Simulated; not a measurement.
## C₆O₃S₃W: one change and its effect

System: C₆O₃S₃W (fac-W(CS)3(CO)3).
Method of run 1: RKS PBE0-D4/def2-TZVP.

The geometry comes from this level: PBE-D4/def2-SVP. Text and figures count atoms from 1; the logs count them from 0 in places.

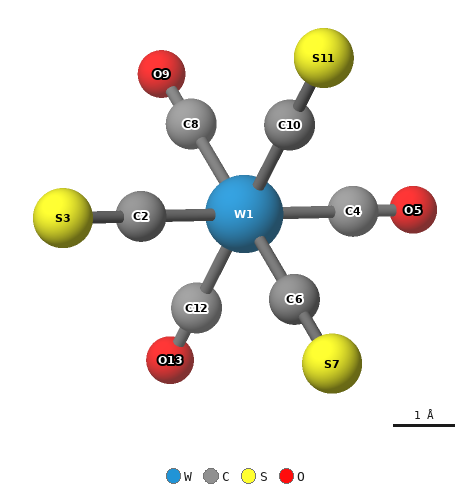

**Figure 1.** The structure as given in the input (ball-and-stick view, seen on its broad side; atoms are numbered from 1 in the order of the input). Sticks mark near contacts. Bond lengths as drawn: C–O 1.16 Å, C–S 1.56 Å and C–W 2.04 to 2.11 Å.

### The input, run 1
```yaml
crystal:
  periodic: [false, false, false]
  atoms:
    - {symbol: W, position_ang: [-0.039657, -0.040032, -0.039998]}
    - {symbol: C, position_ang: [-0.037045, -0.030498, 1.997240]}
    - {symbol: S, position_ang: [-0.009881, 0.003625, 3.559007]}
    - {symbol: C, position_ang: [-0.013010, -0.016768, -2.153127]}
    - {symbol: O, position_ang: [0.019635, 0.015465, -3.308340]}
    - {symbol: C, position_ang: [1.997372, -0.020220, -0.018220]}
    - {symbol: S, position_ang: [3.558543, 0.022370, 0.025664]}
    - {symbol: C, position_ang: [-2.153053, -0.027148, -0.027079]}
    - {symbol: O, position_ang: [-3.308556, -0.000908, 0.000099]}
    - {symbol: C, position_ang: [-0.031953, 1.997146, -0.025453]}
    - {symbol: S, position_ang: [0.002725, 3.558701, 0.011207]}
    - {symbol: C, position_ang: [-0.010670, -2.153249, -0.024085]}
    - {symbol: O, position_ang: [0.025551, -3.308484, 0.003085]}
basis:
  gaussian: {orbitals: def2-TZVP, initial_orbitals: start.molden}
hamiltonian: {xc: pbe0, dispersion: d4}
scf: {omitted_lower_state_checks: [starts]}
output: {orbitals: {seedname: orbitals}}
```

Command:
```bash
dft run in.yaml --threads 4 --pin off --events-out ev --progress --plain --max-ram 6963MiB
```

Hardware: 4 threads of Arm Neoverse V2, 23 GiB of memory available, shared host.

### Output (run 1)
```
Functional definition: PBE0
  parameter a = 0.25
  parameter kappa = 0.804
  parameter beta = 0.06672455060314922
  exchange = (1 - a)*pbe_x(kappa = kappa, mu = beta*pi^2/3) + a*exact_x
  correlation = pbe_c(beta = beta)
these checks for a lower state are left out or cut short: starts
2746 factors; their error is unknown
mean field evaluation 1: about -46665.6863 eV, gradient 2.6e2 eV
mean field evaluation 2: about -46675.1103 eV, gradient 9.4e0 eV
mean field evaluation 4: about -46675.4682 eV, gradient 4.0e-1 eV
mean field evaluation 8: about -46675.4688 eV, gradient 2.5e-5 eV
mean field -46675.46877608 eV, -1715.2918397518 hartree, gradient 2.5e-5 eV, S^2 0.000000; 0 other end points of the search recorded, 0 dependent functions left out
reference -46675.46881569 eV, -1715.2918412075 hartree; 61, 61 occupied and 369, 369 virtual orbitals, 2746 factors
Total energy: -46676.09628834 eV, -1715.3149004021 hartree
Checks for a lower state left out: starts
```

The input of run 2 differs as follows (lines with − go, lines with + come):
```diff
-  gaussian: {orbitals: def2-TZVP, initial_orbitals: start.molden}
+  gaussian: {orbitals: def2-SVP, initial_orbitals: start.molden}
```

How does run 2 compare with run 1?

The total energy of run 2 is 599.9 kcal/mol higher, which measures the change of settings and not a stability. The LUMO goes from −2.62 to −2.53 eV. The basis functions go from 430 to 212. On the same kind of shared host run 2 took about 0.28 times as long.

### Output (run 2)
```
Functional definition: PBE0
  parameter a = 0.25
  parameter kappa = 0.804
  parameter beta = 0.06672455060314922
  exchange = (1 - a)*pbe_x(kappa = kappa, mu = beta*pi^2/3) + a*exact_x
  correlation = pbe_c(beta = beta)
these checks for a lower state are left out or cut short: starts
2051 factors; integrals over basis functions are off by at most 1.3e-3 eV
mean field evaluation 1: about -46648.5617 eV, gradient 2.5e1 eV
mean field evaluation 2: about -46649.0023 eV, gradient 5.3e-1 eV
mean field evaluation 4: about -46649.4534 eV, gradient 4.0e-3 eV
mean field -46649.45343531 eV, -1714.3357936125 hartree, gradient 4.8e-5 eV, S^2 0.000000; 0 other end points of the search recorded, 0 dependent functions left out
reference -46649.45347556 eV, -1714.3357950914 hartree; 61, 61 occupied and 151, 151 virtual orbitals, 2051 factors
Total energy: -46650.08094821 eV, -1714.3588542861 hartree
Checks for a lower state left out: starts
```

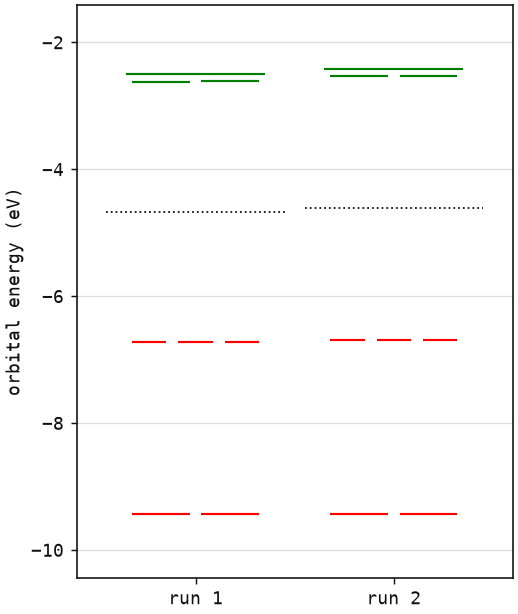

**Figure 2.** The five highest filled and three lowest empty orbital energies of the two runs; the dotted lines part filled from empty levels. The HOMO–LUMO gap is 4.10 eV in run 1 and 4.16 eV in run 2.

### The two runs side by side

```tsv
quantity	run 1	run 2
outcome	converged	converged
total energy (hartree)	−1715.314900	−1714.358854
HOMO (eV)	−6.72	−6.69
LUMO (eV)	−2.62	−2.53
basis functions	430	212
wall time (shared host)	23 s	6.5 s
```
